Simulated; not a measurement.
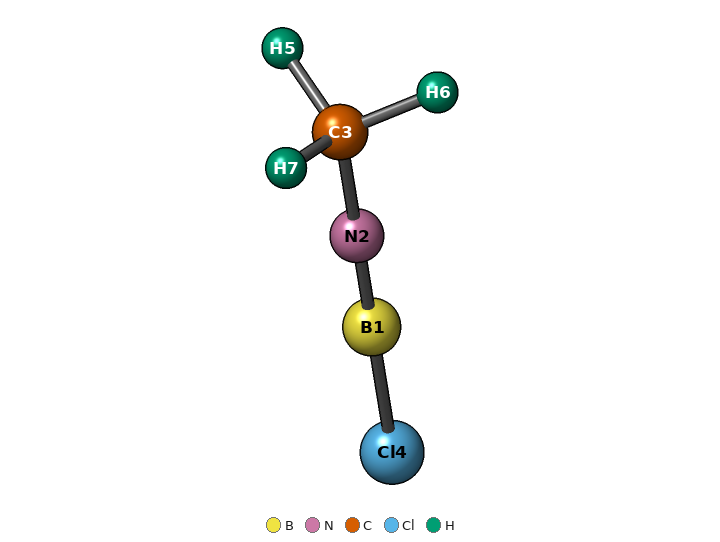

Harmonic vibrations computed with RKS PBE0-D4/def2-TZVP at a stationary point of the same level.

**How many imaginary frequencies does it have?**

A minimum: no imaginary frequency, and the lowest mode lies at 163 cm⁻¹.

**List the wavenumbers.**

15 modes: 163, 163, 391, 391, 559, 1142, 1144, 1144, 1455, 1487, 1487, 2149, 3025, 3087, 3087 cm⁻¹.

Cost: the PBE0-D4/def2-TZVP vibrational analysis behind this (7 atoms in its input) took 51 s of wall time on 4 threads of Intel Xeon at 2.5 GHz. The host was shared with other jobs. The program was a development build.
